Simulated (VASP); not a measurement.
# GaAs(110), from face to face

A slab of GaAs with (110) faces, 18 atoms in 9 layers, relaxed. Computed with PBEsol in VASP (a plane-wave cutoff of 320 eV and 6 × 4 × 1 k-points). The map gives the density of states of the atoms at each height, an atom.

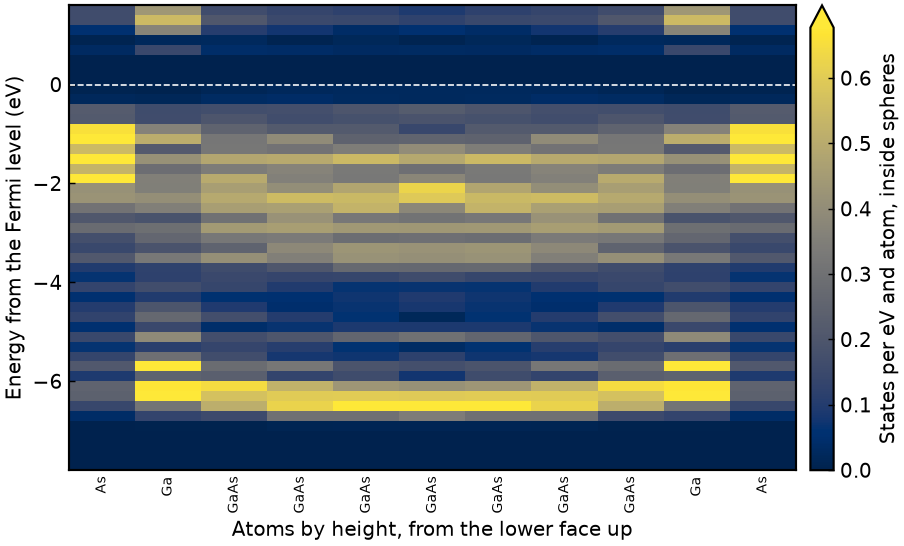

The slab's gap, 0.79 eV, is wider than that of the bulk crystal in the same calculation, 0.40 eV: the slab is thin, and its faces bring no states deep into the gap. The atoms at the faces have strong peaks near −1.1 eV and 1.3 eV, where the middle of the slab has far fewer states. PBEsol gaps are as a rule too small.

Run time: 1.7 min on 4 MPI ranks of Intel Xeon 6975P-C (Granite Rapids), shared host (VASP, SCF and bands, PBEsol, GaAs, 18 atoms, k-mesh 6×4×1, cutoff 320 eV).
